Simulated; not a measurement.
**Molecular dynamics of Ge$_{2}$H$_{5}$Cl$_{2}$OF (part 1 of 3)**

Ge$_{2}$H$_{5}$Cl$_{2}$OF, computed with RHF/def2-SVP.

It belongs to a series of runs on one base structure; here: dynamics from the highest image of the converged band.

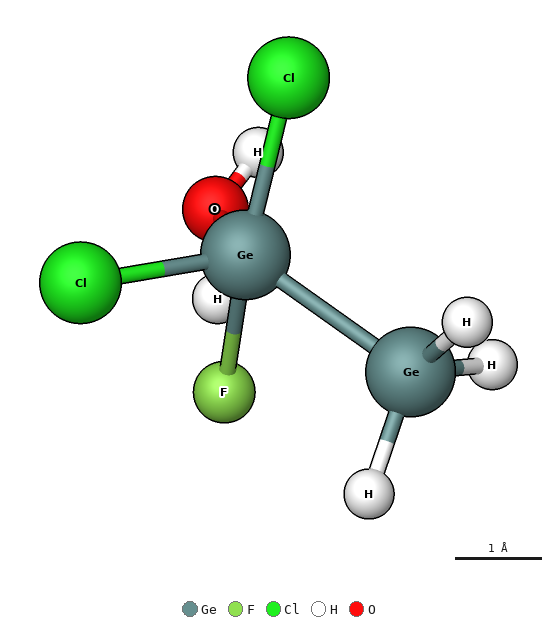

Fig. 1: The input geometry (ball-and-stick view, seen at a tilt). Sticks mark near contacts.

## Input
```yaml
crystal:
  periodic: [false, false, false]
  atoms:
    - { symbol: Ge, position_ang: [-0.528753, -0.013732, -0.221334] }
    - { symbol: F, position_ang: [-0.138199, -1.252201, 1.501977] }
    - { symbol: Cl, position_ang: [1.456267, 0.772524, -0.238549] }
    - { symbol: Cl, position_ang: [-1.690871, 1.460221, -1.391706] }
    - { symbol: Ge, position_ang: [-1.062809, -2.199103, -1.158478] }
    - { symbol: H, position_ang: [-2.329393, -2.666074, -0.43937] }
    - { symbol: H, position_ang: [-1.329902, -2.047617, -2.657494] }
    - { symbol: H, position_ang: [0.113157, -3.128293, -0.889263] }
    - { symbol: O, position_ang: [-1.282982, 0.590685, 1.421632] }
    - { symbol: H, position_ang: [-2.18514, 0.86837, 1.514997] }
    - { symbol: H, position_ang: [-0.890476, -0.304082, 1.87429] }
basis:
  gaussian: { orbitals: def2-SVP }
hamiltonian:
  xc: hf
md:
  timestep: 0.5
  n_steps: 200
  ensemble: nve
  temperature: 300.0
  initial_velocities: maxwell_boltzmann
  seed: 11754
```

Run on 4 threads of Intel Xeon (Granite Rapids), 12 GiB of memory available, shared host.

Launch command:
```bash
dft run input.yaml --threads 4 --pin off --max-ram 5120MiB --backend cpu --events-out ev --progress --plain --runs-dir out
```

## The program's output
```
Engine: dft, x86_64-unknown-linux-gnu
Functional definition: HF
  exchange = exact_x
  correlation = 0
1569 factors; integrals over basis functions are off by at most 3.2e-4 eV
mean field evaluation 1: about -142749.4004 eV, gradient 4.0e1 eV
mean field evaluation 2: about -142749.4523 eV, gradient 4.0e1 eV
mean field evaluation 4: about -142752.9758 eV, gradient 3.0e0 eV
mean field evaluation 8: about -142753.0201 eV, gradient 1.1e-1 eV
mean field -142753.02015952 eV, -5246.0767293899 hartree, gradient 2.7e-5 eV, S^2 0.000000; 0 other end points of the search recorded, 0 dependent functions left out
the calculation of the forces begins
reference -142753.02015952 eV, -5246.0767293899 hartree; 60, 60 occupied and 93, 93 virtual orbitals, 1569 factors
md step     0: t =     0.00 fs  T =   300.0 K  F+E_penalty+E_count = -142753.02015952 eV  E_kin = 0.349002 eV  conserved = -142752.67115752 eV  (36 SCF iters)
these checks for a lower state are left out or cut short: starts, cluster_reference, orbital_swaps, neighbouring_geometries, increment
1569 factors; integrals over basis functions are off by at most 3.3e-4 eV
mean field evaluation 16: about -142753.0137 eV, gradient 3.9e-4 eV
mean field -142753.01365490 eV, -5246.0764903498 hartree, gradient 5.7e-5 eV, S^2 0.000000; 0 other end points of the search recorded, 0 dependent functions left out
the calculation of the forces begins
reference -142753.01365490 eV, -5246.0764903498 hartree; 60, 60 occupied and 93, 93 virtual orbitals, 1569 factors
md step     1: t =     0.50 fs  T =   294.5 K  F+E_penalty+E_count = -142753.01365490 eV  E_kin = 0.342606 eV  conserved = -142752.67104928 eV  (36 SCF iters)
[... from here on the SCF iterations and repeated set-up lines of each step are left out, up to the last step ...]
md step     2: t =     1.00 fs  T =   279.7 K  F+E_penalty+E_count = -142752.99621474 eV  E_kin = 0.325376 eV  conserved = -142752.67083882 eV  (36 SCF iters)
md step     3: t =     1.50 fs  T =   258.3 K  F+E_penalty+E_count = -142752.97102452 eV  E_kin = 0.300450 eV  conserved = -142752.67057473 eV  (36 SCF iters)
md step     4: t =     2.00 fs  T =   233.7 K  F+E_penalty+E_count = -142752.94216262 eV  E_kin = 0.271855 eV  conserved = -142752.67030748 eV  (36 SCF iters)
md step     5: t =     2.50 fs  T =   209.5 K  F+E_penalty+E_count = -142752.91379794 eV  E_kin = 0.243718 eV  conserved = -142752.67007999 eV  (36 SCF iters)
md step     6: t =     3.00 fs  T =   188.8 K  F+E_penalty+E_count = -142752.88950496 eV  E_kin = 0.219585 eV  conserved = -142752.66992030 eV  (37 SCF iters)
md step     7: t =     3.50 fs  T =   173.6 K  F+E_penalty+E_count = -142752.87180454 eV  E_kin = 0.201965 eV  conserved = -142752.66983975 eV  (37 SCF iters)
md step     8: t =     4.00 fs  T =   165.2 K  F+E_penalty+E_count = -142752.86196712 eV  E_kin = 0.192131 eV  conserved = -142752.66983588 eV  (37 SCF iters)
md step     9: t =     4.50 fs  T =   163.5 K  F+E_penalty+E_count = -142752.86004620 eV  E_kin = 0.190150 eV  conserved = -142752.66989648 eV  (37 SCF iters)
md step    10: t =     5.00 fs  T =   167.7 K  F+E_penalty+E_count = -142752.86506484 eV  E_kin = 0.195058 eV  conserved = -142752.67000650 eV  (37 SCF iters)
md step    11: t =     5.50 fs  T =   176.3 K  F+E_penalty+E_count = -142752.87525551 eV  E_kin = 0.205104 eV  conserved = -142752.67015191 eV  (37 SCF iters)
md step    12: t =     6.00 fs  T =   187.4 K  F+E_penalty+E_count = -142752.88828872 eV  E_kin = 0.217969 eV  conserved = -142752.67031946 eV  (37 SCF iters)
md step    13: t =     6.50 fs  T =   198.6 K  F+E_penalty+E_count = -142752.90149474 eV  E_kin = 0.231002 eV  conserved = -142752.67049224 eV  (36 SCF iters)
md step    14: t =     7.00 fs  T =   207.6 K  F+E_penalty+E_count = -142752.91214420 eV  E_kin = 0.241499 eV  conserved = -142752.67064555 eV  (36 SCF iters)
md step    15: t =     7.50 fs  T =   212.4 K  F+E_penalty+E_count = -142752.91784728 eV  E_kin = 0.247100 eV  conserved = -142752.67074753 eV  (36 SCF iters)
md step    16: t =     8.00 fs  T =   211.7 K  F+E_penalty+E_count = -142752.91704543 eV  E_kin = 0.246276 eV  conserved = -142752.67076895 eV  (36 SCF iters)
md step    17: t =     8.50 fs  T =   205.2 K  F+E_penalty+E_count = -142752.90945548 eV  E_kin = 0.238758 eV  conserved = -142752.67069774 eV  (36 SCF iters)
md step    18: t =     9.00 fs  T =   194.0 K  F+E_penalty+E_count = -142752.89627084 eV  E_kin = 0.225728 eV  conserved = -142752.67054333 eV  (36 SCF iters)
md step    19: t =     9.50 fs  T =   180.2 K  F+E_penalty+E_count = -142752.88000794 eV  E_kin = 0.209670 eV  conserved = -142752.67033833 eV  (36 SCF iters)
md step    20: t =    10.00 fs  T =   166.6 K  F+E_penalty+E_count = -142752.86399860 eV  E_kin = 0.193869 eV  conserved = -142752.67012959 eV  (34 SCF iters)
md step    21: t =    10.50 fs  T =   156.2 K  F+E_penalty+E_count = -142752.85166363 eV  E_kin = 0.181698 eV  conserved = -142752.66996529 eV  (35 SCF iters)
md step    22: t =    11.00 fs  T =   151.2 K  F+E_penalty+E_count = -142752.84576618 eV  E_kin = 0.175883 eV  conserved = -142752.66988303 eV  (35 SCF iters)
md step    23: t =    11.50 fs  T =   153.0 K  F+E_penalty+E_count = -142752.84783858 eV  E_kin = 0.177939 eV  conserved = -142752.66989917 eV  (35 SCF iters)
md step    24: t =    12.00 fs  T =   161.5 K  F+E_penalty+E_count = -142752.85793638 eV  E_kin = 0.187932 eV  conserved = -142752.67000441 eV  (35 SCF iters)
md step    25: t =    12.50 fs  T =   175.9 K  F+E_penalty+E_count = -142752.87479798 eV  E_kin = 0.204636 eV  conserved = -142752.67016178 eV  (35 SCF iters)
md step    26: t =    13.00 fs  T =   194.4 K  F+E_penalty+E_count = -142752.89641448 eV  E_kin = 0.226102 eV  conserved = -142752.67031227 eV  (35 SCF iters)
md step    27: t =    13.50 fs  T =   215.3 K  F+E_penalty+E_count = -142752.92089543 eV  E_kin = 0.250502 eV  conserved = -142752.67039385 eV  (35 SCF iters)
md step    28: t =    14.00 fs  T =   238.1 K  F+E_penalty+E_count = -142752.94732875 eV  E_kin = 0.276952 eV  conserved = -142752.67037682 eV  (34 SCF iters)
md step    29: t =    14.50 fs  T =   262.9 K  F+E_penalty+E_count = -142752.97612043 eV  E_kin = 0.305819 eV  conserved = -142752.67030178 eV  (34 SCF iters)
md step    30: t =    15.00 fs  T =   290.6 K  F+E_penalty+E_count = -142753.00830960 eV  E_kin = 0.338028 eV  conserved = -142752.67028149 eV  (35 SCF iters)
md step    31: t =    15.50 fs  T =   321.1 K  F+E_penalty+E_count = -142753.04393078 eV  E_kin = 0.373503 eV  conserved = -142752.67042784 eV  (35 SCF iters)
md step    32: t =    16.00 fs  T =   352.2 K  F+E_penalty+E_count = -142753.08049812 eV  E_kin = 0.409751 eV  conserved = -142752.67074715 eV  (35 SCF iters)
md step    33: t =    16.50 fs  T =   379.9 K  F+E_penalty+E_count = -142753.11304700 eV  E_kin = 0.441938 eV  conserved = -142752.67110946 eV  (35 SCF iters)
md step    34: t =    17.00 fs  T =   399.5 K  F+E_penalty+E_count = -142753.13609743 eV  E_kin = 0.464762 eV  conserved = -142752.67133568 eV  (35 SCF iters)
md step    35: t =    17.50 fs  T =   408.3 K  F+E_penalty+E_count = -142753.14629797 eV  E_kin = 0.474982 eV  conserved = -142752.67131556 eV  (35 SCF iters)
md step    36: t =    18.00 fs  T =   406.6 K  F+E_penalty+E_count = -142753.14407740 eV  E_kin = 0.473024 eV  conserved = -142752.67105384 eV  (35 SCF iters)
md step    37: t =    18.50 fs  T =   398.0 K  F+E_penalty+E_count = -142753.13359567 eV  E_kin = 0.462956 eV  conserved = -142752.67063930 eV  (35 SCF iters)
md step    38: t =    19.00 fs  T =   387.9 K  F+E_penalty+E_count = -142753.12140038 eV  E_kin = 0.451210 eV  conserved = -142752.67019022 eV  (35 SCF iters)
md step    39: t =    19.50 fs  T =   382.3 K  F+E_penalty+E_count = -142753.11458099 eV  E_kin = 0.444762 eV  conserved = -142752.66981938 eV  (35 SCF iters)
md step    40: t =    20.00 fs  T =   386.3 K  F+E_penalty+E_count = -142753.11897250 eV  E_kin = 0.449348 eV  conserved = -142752.66962442 eV  (37 SCF iters)
md step    41: t =    20.50 fs  T =   402.2 K  F+E_penalty+E_count = -142753.13759132 eV  E_kin = 0.467899 eV  conserved = -142752.66969236 eV  (34 SCF iters)
md step    42: t =    21.00 fs  T =   429.1 K  F+E_penalty+E_count = -142753.16930242 eV  E_kin = 0.499211 eV  conserved = -142752.67009099 eV  (35 SCF iters)
md step    43: t =    21.50 fs  T =   461.7 K  F+E_penalty+E_count = -142753.20790080 eV  E_kin = 0.537077 eV  conserved = -142752.67082377 eV  (35 SCF iters)
md step    44: t =    22.00 fs  T =   490.5 K  F+E_penalty+E_count = -142753.24236623 eV  E_kin = 0.570641 eV  conserved = -142752.67172503 eV  (35 SCF iters)
md step    45: t =    22.50 fs  T =   505.0 K  F+E_penalty+E_count = -142753.25981787 eV  E_kin = 0.587465 eV  conserved = -142752.67235255 eV  (35 SCF iters)
md step    46: t =    23.00 fs  T =   498.9 K  F+E_penalty+E_count = -142753.25245429 eV  E_kin = 0.580363 eV  conserved = -142752.67209160 eV  (35 SCF iters)
md step    47: t =    23.50 fs  T =   477.6 K  F+E_penalty+E_count = -142753.22629400 eV  E_kin = 0.555555 eV  conserved = -142752.67073899 eV  (35 SCF iters)
md step    48: t =    24.00 fs  T =   458.8 K  F+E_penalty+E_count = -142753.20295721 eV  E_kin = 0.533768 eV  conserved = -142752.66918971 eV  (35 SCF iters)
md step    49: t =    24.50 fs  T =   461.5 K  F+E_penalty+E_count = -142753.20576872 eV  E_kin = 0.536861 eV  conserved = -142752.66890747 eV  (35 SCF iters)
md step    50: t =    25.00 fs  T =   488.9 K  F+E_penalty+E_count = -142753.23896975 eV  E_kin = 0.568807 eV  conserved = -142752.67016238 eV  (35 SCF iters)
md step    51: t =    25.50 fs  T =   526.4 K  F+E_penalty+E_count = -142753.28401320 eV  E_kin = 0.612355 eV  conserved = -142752.67165846 eV  (35 SCF iters)
md step    52: t =    26.00 fs  T =   555.0 K  F+E_penalty+E_count = -142753.31781515 eV  E_kin = 0.645619 eV  conserved = -142752.67219594 eV  (35 SCF iters)
md step    53: t =    26.50 fs  T =   566.5 K  F+E_penalty+E_count = -142753.33074488 eV  E_kin = 0.659044 eV  conserved = -142752.67170069 eV  (35 SCF iters)
md step    54: t =    27.00 fs  T =   565.8 K  F+E_penalty+E_count = -142753.32896173 eV  E_kin = 0.658205 eV  conserved = -142752.67075709 eV  (35 SCF iters)
md step    55: t =    27.50 fs  T =   564.2 K  F+E_penalty+E_count = -142753.32629241 eV  E_kin = 0.656379 eV  conserved = -142752.66991386 eV  (35 SCF iters)
md step    56: t =    28.00 fs  T =   572.7 K  F+E_penalty+E_count = -142753.33567164 eV  E_kin = 0.666211 eV  conserved = -142752.66946068 eV  (35 SCF iters)
md step    57: t =    28.50 fs  T =   597.1 K  F+E_penalty+E_count = -142753.36417291 eV  E_kin = 0.694675 eV  conserved = -142752.66949838 eV  (35 SCF iters)
md step    58: t =    29.00 fs  T =   637.0 K  F+E_penalty+E_count = -142753.41109511 eV  E_kin = 0.741062 eV  conserved = -142752.67003350 eV  (35 SCF iters)
md step    59: t =    29.50 fs  T =   685.0 K  F+E_penalty+E_count = -142753.46786371 eV  E_kin = 0.796880 eV  conserved = -142752.67098350 eV  (35 SCF iters)
md step    60: t =    30.00 fs  T =   728.6 K  F+E_penalty+E_count = -142753.51970651 eV  E_kin = 0.847633 eV  conserved = -142752.67207374 eV  (35 SCF iters)
md step    61: t =    30.50 fs  T =   754.5 K  F+E_penalty+E_count = -142753.55048820 eV  E_kin = 0.877759 eV  conserved = -142752.67272923 eV  (35 SCF iters)
md step    62: t =    31.00 fs  T =   756.1 K  F+E_penalty+E_count = -142753.55181852 eV  E_kin = 0.879569 eV  conserved = -142752.67224983 eV  (35 SCF iters)
md step    63: t =    31.50 fs  T =   741.3 K  F+E_penalty+E_count = -142753.53294548 eV  E_kin = 0.862376 eV  conserved = -142752.67056990 eV  (35 SCF iters)
md step    64: t =    32.00 fs  T =   731.7 K  F+E_penalty+E_count = -142753.52020926 eV  E_kin = 0.851245 eV  conserved = -142752.66896405 eV  (35 SCF iters)
md step    65: t =    32.50 fs  T =   746.6 K  F+E_penalty+E_count = -142753.53765281 eV  E_kin = 0.868600 eV  conserved = -142752.66905302 eV  (35 SCF iters)
md step    66: t =    33.00 fs  T =   785.2 K  F+E_penalty+E_count = -142753.58412638 eV  E_kin = 0.913405 eV  conserved = -142752.67072184 eV  (35 SCF iters)
md step    67: t =    33.50 fs  T =   827.4 K  F+E_penalty+E_count = -142753.63488254 eV  E_kin = 0.962599 eV  conserved = -142752.67228374 eV  (35 SCF iters)
md step    68: t =    34.00 fs  T =   853.5 K  F+E_penalty+E_count = -142753.66548369 eV  E_kin = 0.992879 eV  conserved = -142752.67260497 eV  (35 SCF iters)
md step    69: t =    34.50 fs  T =   857.4 K  F+E_penalty+E_count = -142753.66928119 eV  E_kin = 0.997408 eV  conserved = -142752.67187305 eV  (35 SCF iters)
md step    70: t =    35.00 fs  T =   846.9 K  F+E_penalty+E_count = -142753.65606374 eV  E_kin = 0.985254 eV  conserved = -142752.67080975 eV  (35 SCF iters)
md step    71: t =    35.50 fs  T =   835.3 K  F+E_penalty+E_count = -142753.64165979 eV  E_kin = 0.971693 eV  conserved = -142752.66996685 eV  (35 SCF iters)
md step    72: t =    36.00 fs  T =   833.4 K  F+E_penalty+E_count = -142753.63911176 eV  E_kin = 0.969518 eV  conserved = -142752.66959413 eV  (35 SCF iters)
md step    73: t =    36.50 fs  T =   846.3 K  F+E_penalty+E_count = -142753.65424521 eV  E_kin = 0.984489 eV  conserved = -142752.66975626 eV  (35 SCF iters)
md step    74: t =    37.00 fs  T =   871.6 K  F+E_penalty+E_count = -142753.68435470 eV  E_kin = 1.013930 eV  conserved = -142752.67042483 eV  (35 SCF iters)
md step    75: t =    37.50 fs  T =   900.2 K  F+E_penalty+E_count = -142753.71874705 eV  E_kin = 1.047289 eV  conserved = -142752.67145788 eV  (35 SCF iters)
md step    76: t =    38.00 fs  T =   918.9 K  F+E_penalty+E_count = -142753.74142295 eV  E_kin = 1.068941 eV  conserved = -142752.67248194 eV  (35 SCF iters)
md step    77: t =    38.50 fs  T =   915.1 K  F+E_penalty+E_count = -142753.73742523 eV  E_kin = 1.064596 eV  conserved = -142752.67282963 eV  (35 SCF iters)
md step    78: t =    39.00 fs  T =   886.5 K  F+E_penalty+E_count = -142753.70312530 eV  E_kin = 1.031247 eV  conserved = -142752.67187877 eV  (35 SCF iters)
md step    79: t =    39.50 fs  T =   846.4 K  F+E_penalty+E_count = -142753.65456812 eV  E_kin = 0.984620 eV  conserved = -142752.66994787 eV  (35 SCF iters)
md step    80: t =    40.00 fs  T =   818.9 K  F+E_penalty+E_count = -142753.62128663 eV  E_kin = 0.952631 eV  conserved = -142752.66865596 eV  (35 SCF iters)
md step    81: t =    40.50 fs  T =   819.3 K  F+E_penalty+E_count = -142753.62247925 eV  E_kin = 0.953171 eV  conserved = -142752.66930804 eV  (35 SCF iters)
md step    82: t =    41.00 fs  T =   840.4 K  F+E_penalty+E_count = -142753.64876035 eV  E_kin = 0.977624 eV  conserved = -142752.67113628 eV  (36 SCF iters)
md step    83: t =    41.50 fs  T =   859.9 K  F+E_penalty+E_count = -142753.67277694 eV  E_kin = 1.000397 eV  conserved = -142752.67238023 eV  (35 SCF iters)
md step    84: t =    42.00 fs  T =   861.5 K  F+E_penalty+E_count = -142753.67451582 eV  E_kin = 1.002199 eV  conserved = -142752.67231655 eV  (35 SCF iters)
md step    85: t =    42.50 fs  T =   843.9 K  F+E_penalty+E_count = -142753.65319739 eV  E_kin = 0.981796 eV  conserved = -142752.67140153 eV  (35 SCF iters)
md step    86: t =    43.00 fs  T =   817.8 K  F+E_penalty+E_count = -142753.62172379 eV  E_kin = 0.951373 eV  conserved = -142752.67035126 eV  (35 SCF iters)
md step    87: t =    43.50 fs  T =   796.3 K  F+E_penalty+E_count = -142753.59599161 eV  E_kin = 0.926373 eV  conserved = -142752.66961863 eV  (34 SCF iters)
md step    88: t =    44.00 fs  T =   789.1 K  F+E_penalty+E_count = -142753.58741746 eV  E_kin = 0.918033 eV  conserved = -142752.66938406 eV  (35 SCF iters)
md step    89: t =    44.50 fs  T =   799.4 K  F+E_penalty+E_count = -142753.59961996 eV  E_kin = 0.929934 eV  conserved = -142752.66968571 eV  (35 SCF iters)
```

Cost: the run behind this (11 atoms in its input) took 5.9 min of wall time on 4 threads of Intel Xeon 6975P-C (Granite Rapids). The machine was shared with other jobs. The program was a development build.
